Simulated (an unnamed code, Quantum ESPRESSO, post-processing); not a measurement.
# Y(0001), 4 layers: capacitance across a vacuum gap, part 4 of 5

Wanted: the capacitance of Y(0001), 4 layers by the effective screening medium.

Quantum ESPRESSO 7.5; plane-wave DFT, PBEsol, GBRV ultrasoft pseudopotentials; geometry by the unnamed code with PAW datasets.

So far. Step 8 (Self-consistent run: charge 0.0692 e): The electrode's potential over the Fermi level goes from 5.253 to 7.324 eV, the far face's from 3.361 to 3.360 eV. Step 8 (Self-consistent run: charge 0.0692 e): Gauss's law asks for a slope of 180.95 q/A = 1.085 eV/Å in the gap; the run gives 1.093.

## Step 9: Potential against charge, and the capacitance

Read from the output:

| Quantity | Value |
| --- | --- |
| mean capacitance (straight-line fit) | 2.538 μF/cm² |
| effective gap ε₀/C | 3.488 Å |

Electrode's potential less the Fermi level against charge of the slab:

```
charge of the slab (1e13 e/cm²)  electrode's potential less the Fermi level (eV)
                          -3.00                                             1.68
                          -1.50                                             2.47
                           0.00                                             3.34
                           1.50                                             4.27
                           3.00                                             5.25
                           6.00                                             7.32
```

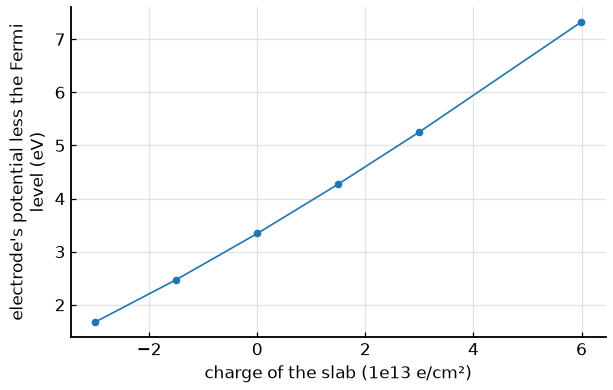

Electrode's potential less the Fermi level, plotted against charge of the slab.

The differential capacitance by charge of the slab:

```
charge of the slab (1e13 e/cm²)  differential capacitance (μF/cm²)
                          -2.25                               3.01
                          -0.75                               2.77
                           0.75                               2.58
                           2.25                               2.45
                           4.50                               2.32
```

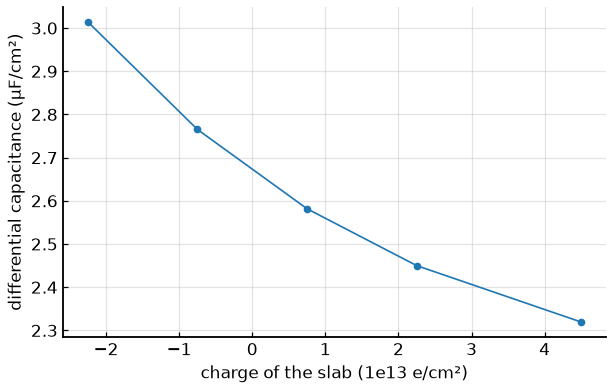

Differential capacitance against charge of the slab.

## Step 10: Self-consistent run: constant Fermi level -5.0 eV

GC-SCF turns the question round: the Fermi level is set (gcscf_mu, against the electrode) and the charge is found.

The input, mu0.in:

```
&control
  prefix = 'mu0'
  outdir = './out'
  pseudo_dir = './pseudo'
  calculation = 'scf'
  tprnfor = .true.
/
&system
  ibrav = 0
  nat = 4
  ntyp = 1
  ecutwfc = 40
  ecutrho = 200
  occupations = 'smearing'
  smearing = 'mv'
  degauss = 0.02
  assume_isolated = 'esm'
  esm_bc = 'bc3'
  lgcscf = .true.
  gcscf_mu = -5.0
  gcscf_conv_thr = 0.001
/
&electrons
  conv_thr = 1e-09
  mixing_beta = 0.2
  electron_maxstep = 160
  mixing_mode = 'TF'
  diagonalization = 'rmm-davidson'
  diago_rmm_conv = .false.
  diago_full_acc = .true.
/
ATOMIC_SPECIES
  Y   88.9058  y_pbesol_v1.4.uspp.F.UPF
CELL_PARAMETERS angstrom
  3.64999999999238 0.00000000000000 0.00000000000000
  1.82499999999619 3.16099272380660 0.00000000000000
  0.00000000000000 0.00000000000000 23.60122500000000
ATOMIC_POSITIONS crystal
  Y   0.666666666667 0.666666666667 -0.117190596783
  Y   0.000000000000 0.000000000000 0.004289326417
  Y   0.666666666667 0.666666666667 0.126878134243
  Y   -0.000000000000 0.000000000000 0.244302642874
K_POINTS automatic
  6 6 1 0 0 0
```

Started as:

```console
$ OMP_NUM_THREADS=1 mpirun -n 4 pw.x -nk 2 -in mu0.in > mu0.out
```

Log:

```text
[banner, memory and clock lines left out]
Program PWSCF v.7.5 starts
[citation notice left out]

[...]
Message from routine iosys:
[...]
Message from routine setup:
[...]
bravais-lattice index     =            0
     lattice parameter (alat)  =       6.8975  a.u.
     unit-cell volume          =    1837.5853 (a.u.)^3
     number of atoms/cell      =            4
     number of atomic types    =            1
     number of electrons       =        44.00
     number of Kohn-Sham states=           26
     kinetic-energy cutoff     =      40.0000  Ry
     charge density cutoff     =     200.0000  Ry
     scf convergence threshold =      1.0E-09
     mixing beta               =       0.2000
     number of iterations used =            8  TF        mixing
     Exchange-correlation= SLA  PW   PSX  PSC
                           (   1   4  10   8   0   0   0)

     Effective Screening Medium Method
     Boundary Conditions: Vacuum-Slab-Metal
     total charge in unit cell        =   0.0000
     grid points for fit at edges     =        4

     >>>>> Grand-Canonical SCF is activated <<<<<
     Initial Total Charge  =     0.000000 e
     Target Fermi Energy   =    -5.000000 eV
     Thr. of Fermi Energy  =     0.001000 eV
     Wave-shift of Kerker  =     0.400000 bohr^-1
     Wave-shift of Hartree =     1.500000 bohr^-1
     Mixing Rate of Fermi  =     0.050000

[...]
PseudoPot. # 1 for Y  read from file:
     ./pseudo/y_pbesol_v1.4.uspp.F.UPF
     Pseudo is Ultrasoft + core correction, Zval = 11.0
     Generated by new atomic code, or converted to UPF format
     Using radial grid of  885 points,  6 beta functions with:
                l(1) =   0
                l(2) =   0
                l(3) =   1
                l(4) =   1
                l(5) =   2
                l(6) =   2
     Q(r) pseudized with  8 coefficients,  rinner =    1.200   1.200   1.200
                                                       1.200   1.200

     atomic species   valence    mass     pseudopotential
     Y                11.00    88.90580     Y ( 1.00)

      6 Sym. Ops. (no inversion) found

[...]
number of k points=     7  Marzari-Vanderbilt smearing, width (Ry)=  0.0200
[...]
Dense  grid:    87717 G-vectors     FFT dimensions: (  32,  32, 216)

     Smooth grid:    62651 G-vectors     FFT dimensions: (  27,  27, 180)

     Initial potential from superposition of free atoms

     starting charge      43.9835, renormalised to      44.0000

     negative rho (up, down):  2.923E-04 0.000E+00
     Starting wfcs are   52 randomized atomic wfcs

     Self-consistent Calculation

     iteration #  1     ecut=    40.00 Ry     beta= 0.20
     Davidson diagonalization with overlap
     ethr =  1.00E-05,  avg # of iterations = 24.6

     negative rho (up, down):  2.027E-04 0.000E+00

     total energy              =    -370.50053129 Ry
     estimated scf accuracy    <       0.07761572 Ry

     total charge of GC-SCF    =      -0.00976866 e
     the Fermi energy          =      -6.18849577 eV
                        (error :       1.18849577 eV)

     iteration #  2     ecut=    40.00 Ry     beta= 0.20
[...]
negative rho (up, down):  1.583E-04 0.000E+00

[...]
total energy              =    -370.50539586 Ry
     estimated scf accuracy    <       0.03504562 Ry

     total charge of GC-SCF    =      -0.00280106 e
     the Fermi energy          =      -4.30847649 eV
                        (error :       0.69152351 eV)

     iteration #  3     ecut=    40.00 Ry     beta= 0.20
     RMM-DIIS diagonalization
     c_bands:  3 eigenvalues not converged
     c_bands:  1 eigenvalues not converged
     c_bands:  1 eigenvalues not converged
[...]
negative rho (up, down):  1.445E-04 0.000E+00

[...]
total energy              =    -370.47704347 Ry
     estimated scf accuracy    <       0.06044036 Ry

     total charge of GC-SCF    =      -0.00403165 e
     the Fermi energy          =      -5.38594894 eV
                        (error :       0.38594894 eV)

     iteration #  4     ecut=    40.00 Ry     beta= 0.20
     RMM-DIIS diagonalization
     c_bands:  1 eigenvalues not converged
[...]
negative rho (up, down):  7.115E-05 0.000E+00

[...]
total energy              =    -370.48245035 Ry
     estimated scf accuracy    <       0.01891155 Ry

     total charge of GC-SCF    =       0.01096301 e
     the Fermi energy          =      -4.60770815 eV
                        (error :       0.39229185 eV)

     iteration #  5     ecut=    40.00 Ry     beta= 0.20
[...]
negative rho (up, down):  6.729E-05 0.000E+00

[...]
total energy              =    -370.49973517 Ry
     estimated scf accuracy    <       0.00891170 Ry

     total charge of GC-SCF    =       0.00920411 e
     the Fermi energy          =      -5.00589785 eV
                        (error :       0.00589785 eV)

     iteration #  6     ecut=    40.00 Ry     beta= 0.20
     RMM-DIIS diagonalization
     c_bands:  1 eigenvalues not converged
[...]
negative rho (up, down):  5.726E-05 0.000E+00

[...]
total energy              =    -370.51156202 Ry
     estimated scf accuracy    <       0.00535946 Ry

     total charge of GC-SCF    =       0.00790736 e
     the Fermi energy          =      -4.83363320 eV
                        (error :       0.16636680 eV)

[...]
iteration # 32     ecut=    40.00 Ry     beta= 0.20
     RMM-DIIS diagonalization
[...]
negative rho (up, down):  1.731E-04 0.000E+00

[...]
total energy              =    -370.50784001 Ry
     estimated scf accuracy    <          4.1E-09 Ry

     total charge of GC-SCF    =       0.03018393 e
     the Fermi energy          =      -4.99998064 eV
                        (error :       0.00001936 eV)

     iteration # 33     ecut=    40.00 Ry     beta= 0.20
     RMM-DIIS diagonalization
[...]
negative rho (up, down):  1.669E-04 0.000E+00

[...]
total energy              =    -370.50793576 Ry
     estimated scf accuracy    <       0.00000001 Ry

     total charge of GC-SCF    =       0.03016984 e
     the Fermi energy          =      -4.99955991 eV
                        (error :       0.00044009 eV)

     iteration # 34     ecut=    40.00 Ry     beta= 0.20
     RMM-DIIS diagonalization
[...]
negative rho (up, down):  1.680E-04 0.000E+00

[...]
total energy              =    -370.50794170 Ry
     estimated scf accuracy    <          5.3E-09 Ry

     total charge of GC-SCF    =       0.03019218 e
     the Fermi energy          =      -4.99959008 eV
                        (error :       0.00040992 eV)

     iteration # 35     ecut=    40.00 Ry     beta= 0.20
[...]
negative rho (up, down):  1.742E-04 0.000E+00

[...]
End of self-consistent calculation

          k = 0.0000 0.0000 0.0000 (  7715 PWs)   bands (ev):

   -48.0964 -48.0382 -47.5308 -47.4395 -28.1914 -28.1564 -27.8827 -27.8827
   -27.8291 -27.8291 -27.6391 -27.3600 -27.3517 -27.3517 -27.2593 -27.2593
    -9.4099  -8.7989  -7.9068  -7.0940  -4.8570  -4.7294  -4.2428  -3.8438
    -3.5041  -3.5041

          k = 0.0000 0.1925 0.0000 (  7784 PWs)   bands (ev):

   -48.0878 -48.0295 -47.5216 -47.4317 -28.1728 -28.1387 -27.9782 -27.9269
   -27.9044 -27.8511 -27.6240 -27.4524 -27.3751 -27.3584 -27.3372 -27.2784
    -8.8542  -8.2620  -7.3918  -6.5789  -4.9113  -4.7448  -4.6950  -4.1408
    -4.0863  -3.9195

[...]
the Fermi energy is    -4.9998 ev

!    total energy              =    -370.50788261 Ry
     estimated scf accuracy    <          7.3E-10 Ry

!    total charge of GC-SCF    =       0.03029747 e
     smearing contrib. (-TS)   =      -0.00398433 Ry
     internal energy E=F+TS    =    -370.50389828 Ry

     The total energy is F=E-TS. E is the sum of the following terms:
     one-electron contribution =  -18865.41293924 Ry
     hartree contribution      =    9419.78513271 Ry
     xc contribution           =    -108.43700953 Ry
     ewald contribution        =    9183.57205189 Ry
     pot.stat. contrib. (-muN) =      -0.01113411 Ry

     convergence has been achieved in  35 iterations

     negative rho (up, down):  1.742E-04 0.000E+00

     Forces acting on atoms (cartesian axes, Ry/au):

     atom    1 type  1   force =     0.00000000    0.00000000    0.01259775
     atom    2 type  1   force =     0.00000000    0.00000000   -0.00673170
     atom    3 type  1   force =     0.00000000    0.00000000    0.00023300
     atom    4 type  1   force =     0.00000000    0.00000000   -0.00568498

     Total force =     0.015375     Total SCF correction =     0.000482

[...]
```

This step gave:

* Fermi energy: -5.000 eV
* charge found by GC-SCF: 0.03030 e
* vacuum line at the lower end of the cell, over the Fermi level: 3.350 eV
* slope of the potential above: 0.4790 eV/Å
* vacuum line at the upper end of the cell, over the Fermi level: 5.002 eV

The potential energy, planar mean oscillates, so the rows of the table below give means over windows of 2 Å about each position, cut where the curve ends. Its maxima inside the range that stand out by 2 % of the span (Å: eV): -1.3: 1.06, 1.5: 0.929, 4.4: 0.724. Its minima: -2.7: -20.2, 0.1: -19.9, 3.0: -19.7, 5.8: -20.2.

Electrostatic potential energy of an electron; zero at the Fermi level. The potential energy, planar mean by z; means over each step:

```
z (Å)  potential energy, planar mean (eV)
  -10                                3.35
   -8                                3.35
   -6                                3.22
   -4                               -2.58
   -2                               -7.39
    0                               -10.5
    2                               -5.25
    4                               -5.35
    6                               -10.8
    8                                2.51
   10                                4.14
```

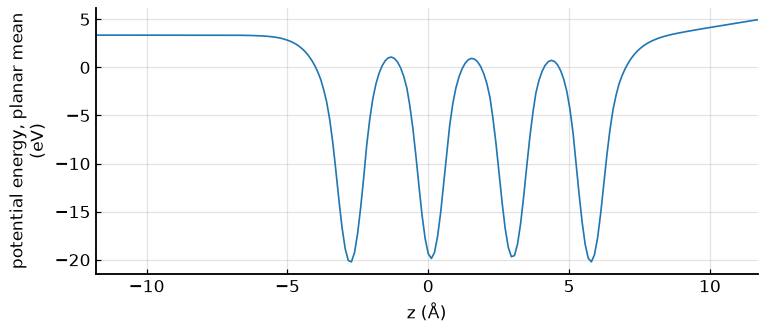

Potential energy, planar mean against z.

Gauss's law asks for a slope of 180.95 q/A = 0.475 eV/Å in the gap; the run gives 0.479.

## Step 11: Ground state: constant Fermi level -6.0 eV

mu1.in, as its differences from the input of step 10:

```diff
@@ -1,3 +1,3 @@
 &control
-  prefix = 'mu0'
+  prefix = 'mu1'
   outdir = './out'
@@ -19,3 +19,3 @@
   lgcscf = .true.
-  gcscf_mu = -5.0
+  gcscf_mu = -6.0
   gcscf_conv_thr = 0.001
```

Started as:

```console
$ OMP_NUM_THREADS=1 mpirun -n 4 pw.x -nk 2 -in mu1.in > mu1.out
```

Log:

```text
[banner, memory and clock lines left out]
Program PWSCF v.7.5 starts
[...]
Message from routine iosys:
[...]
Message from routine setup:
[...]
number of electrons       =        44.00
     number of Kohn-Sham states=           26
     kinetic-energy cutoff     =      40.0000  Ry
     charge density cutoff     =     200.0000  Ry
[...]
number of k points=     7  Marzari-Vanderbilt smearing, width (Ry)=  0.0200
[...]
Dense  grid:    87717 G-vectors     FFT dimensions: (  32,  32, 216)
[...]
negative rho (up, down):  2.923E-04 0.000E+00
     Starting wfcs are   52 randomized atomic wfcs
[...]
negative rho (up, down):  2.020E-04 0.000E+00
[...]
estimated scf accuracy    <       0.07278132 Ry
[...]
the Fermi energy          =      -6.23849577 eV
[...]
negative rho (up, down):  1.526E-04 0.000E+00
[...]
estimated scf accuracy    <       0.03313300 Ry
[...]
the Fermi energy          =      -5.36776913 eV
[...]
negative rho (up, down):  8.931E-05 0.000E+00
[...]
estimated scf accuracy    <       0.02261644 Ry
[...]
the Fermi energy          =      -5.70707211 eV
[...]
negative rho (up, down):  7.816E-05 0.000E+00
[...]
estimated scf accuracy    <       0.12671590 Ry
[...]
the Fermi energy          =      -5.07806213 eV
[...]
negative rho (up, down):  6.553E-05 0.000E+00
[...]
estimated scf accuracy    <       0.01374115 Ry
[...]
the Fermi energy          =      -5.70317541 eV
[...]
negative rho (up, down):  4.357E-05 0.000E+00
[...]
estimated scf accuracy    <       0.00519895 Ry
[...]
the Fermi energy          =      -5.83391703 eV
[...]
negative rho (up, down):  2.687E-05 0.000E+00
[...]
estimated scf accuracy    <       0.00116507 Ry
[...]
the Fermi energy          =      -5.88966213 eV
[...]
negative rho (up, down):  1.281E-05 0.000E+00
[...]
estimated scf accuracy    <       0.00259916 Ry
[...]
the Fermi energy          =      -6.02967065 eV
[...]
negative rho (up, down):  8.935E-06 0.000E+00
[...]
estimated scf accuracy    <       0.00077772 Ry
[...]
the Fermi energy          =      -5.89626426 eV
[...]
negative rho (up, down):  4.665E-06 0.000E+00
[...]
estimated scf accuracy    <       0.00018475 Ry
[...]
the Fermi energy          =      -5.95112233 eV
[...]
negative rho (up, down):  9.828E-07 0.000E+00
[...]
estimated scf accuracy    <       0.00024302 Ry
[...]
the Fermi energy          =      -5.97326759 eV
[...]
negative rho (up, down):  3.225E-07 0.000E+00
[...]
estimated scf accuracy    <       0.00004604 Ry
[...]
the Fermi energy          =      -5.98166573 eV
[...]
negative rho (up, down):  6.537E-08 0.000E+00
[...]
estimated scf accuracy    <       0.00007213 Ry
[...]
the Fermi energy          =      -5.95193744 eV
[...]
negative rho (up, down):  3.801E-08 0.000E+00
[...]
estimated scf accuracy    <       0.00009894 Ry
[...]
the Fermi energy          =      -5.99196279 eV
[...]
negative rho (up, down):  1.962E-08 0.000E+00
[...]
estimated scf accuracy    <       0.00001966 Ry
[...]
the Fermi energy          =      -5.97855526 eV
[...]
negative rho (up, down):  1.364E-08 0.000E+00
[...]
estimated scf accuracy    <       0.00005410 Ry
[...]
the Fermi energy          =      -5.99750130 eV
[...]
estimated scf accuracy    <       0.00000867 Ry
[...]
the Fermi energy          =      -5.98850538 eV
[...]
estimated scf accuracy    <       0.00001204 Ry
[...]
the Fermi energy          =      -5.99428143 eV
[...]
estimated scf accuracy    <       0.00000194 Ry
[...]
the Fermi energy          =      -5.98935339 eV
[...]
estimated scf accuracy    <       0.00000118 Ry
[...]
the Fermi energy          =      -5.99271351 eV
[...]
negative rho (up, down):  6.395E-08 0.000E+00
[...]
estimated scf accuracy    <       0.00000073 Ry
[...]
the Fermi energy          =      -5.99403613 eV
[...]
negative rho (up, down):  2.572E-07 0.000E+00
[...]
estimated scf accuracy    <       0.00000134 Ry
[...]
the Fermi energy          =      -5.99908678 eV
[...]
negative rho (up, down):  6.600E-07 0.000E+00
[...]
estimated scf accuracy    <       0.00000023 Ry
[...]
the Fermi energy          =      -5.99786105 eV
[...]
negative rho (up, down):  2.732E-05 0.000E+00
[...]
estimated scf accuracy    <       0.00000087 Ry
[...]
the Fermi energy          =      -6.00021032 eV
[...]
negative rho (up, down):  3.380E-05 0.000E+00
[...]
estimated scf accuracy    <       0.00000008 Ry
[...]
the Fermi energy          =      -5.99965298 eV
[...]
negative rho (up, down):  1.088E-04 0.000E+00
[...]
estimated scf accuracy    <       0.00000009 Ry
[...]
the Fermi energy          =      -6.00000794 eV
[...]
negative rho (up, down):  1.761E-04 0.000E+00
[...]
estimated scf accuracy    <       0.00000007 Ry
[...]
the Fermi energy          =      -6.00086329 eV
[...]
negative rho (up, down):  1.752E-04 0.000E+00
[...]
estimated scf accuracy    <       0.00000003 Ry
[...]
the Fermi energy          =      -6.00017024 eV
[...]
negative rho (up, down):  1.734E-04 0.000E+00
[...]
estimated scf accuracy    <       0.00000004 Ry
[...]
the Fermi energy          =      -6.00002177 eV
[...]
negative rho (up, down):  1.708E-04 0.000E+00
[...]
estimated scf accuracy    <       0.00000001 Ry
[...]
the Fermi energy          =      -5.99990854 eV
[...]
negative rho (up, down):  1.716E-04 0.000E+00
[...]
estimated scf accuracy    <       0.00000001 Ry
[...]
the Fermi energy          =      -5.99962857 eV
[...]
negative rho (up, down):  1.835E-04 0.000E+00
[...]
estimated scf accuracy    <          9.4E-09 Ry
[...]
the Fermi energy          =      -5.99968585 eV
[...]
negative rho (up, down):  1.911E-04 0.000E+00
[...]
estimated scf accuracy    <          3.7E-09 Ry
[...]
the Fermi energy          =      -5.99962111 eV
[...]
negative rho (up, down):  2.039E-04 0.000E+00
[...]
estimated scf accuracy    <          4.4E-09 Ry
[...]
the Fermi energy          =      -5.99965343 eV
[...]
negative rho (up, down):  2.100E-04 0.000E+00
[...]
estimated scf accuracy    <          5.4E-09 Ry
[...]
the Fermi energy          =      -5.99967199 eV
[...]
negative rho (up, down):  1.898E-04 0.000E+00
[...]
estimated scf accuracy    <          1.5E-09 Ry
[...]
the Fermi energy          =      -5.99989701 eV
[...]
negative rho (up, down):  1.864E-04 0.000E+00
[...]
the Fermi energy is    -5.9999 ev
!    total energy              =    -370.51064599 Ry
     estimated scf accuracy    <          9.9E-10 Ry
!    total charge of GC-SCF    =       0.04740967 e
     smearing contrib. (-TS)   =      -0.00392488 Ry
     internal energy E=F+TS    =    -370.50672111 Ry
[...]
one-electron contribution =  -18862.17213651 Ry
     hartree contribution      =    9416.54655405 Ry
     xc contribution           =    -108.43228325 Ry
     ewald contribution        =    9183.57205189 Ry
[...]
convergence has been achieved in  37 iterations
     negative rho (up, down):  1.864E-04 0.000E+00
[...]
Total force =     0.015310     Total SCF correction =     0.000453
[...]
```

Numbers from this step:

* Fermi energy: -6.000 eV
* charge found by GC-SCF: 0.04741 e
* vacuum line at the lower end of the cell, over the Fermi level: 3.352 eV
* slope of the potential above: 0.7491 eV/Å
* vacuum line at the upper end of the cell, over the Fermi level: 6.003 eV

Gauss's law asks for a slope of 180.95 q/A = 0.744 eV/Å in the gap; the run gives 0.749.

(Continued in part 5 of 5.)

[Logs are printed without paths, hosts, clocks, repeated set-up lines and the standing remarks that a program may print on its own settings, such as how far it seeks lower states.]

[Hosts, paths, dates, database ids (printed as entryN), source tags and the programs' standing remarks are cut or masked in the printed files.]

[Maps of the electrostatic potential energy from the unnamed code leave out the sawtooth potential of an applied field or a dipole correction, so their vacuum need not be flat; planar profiles and work functions include it.]
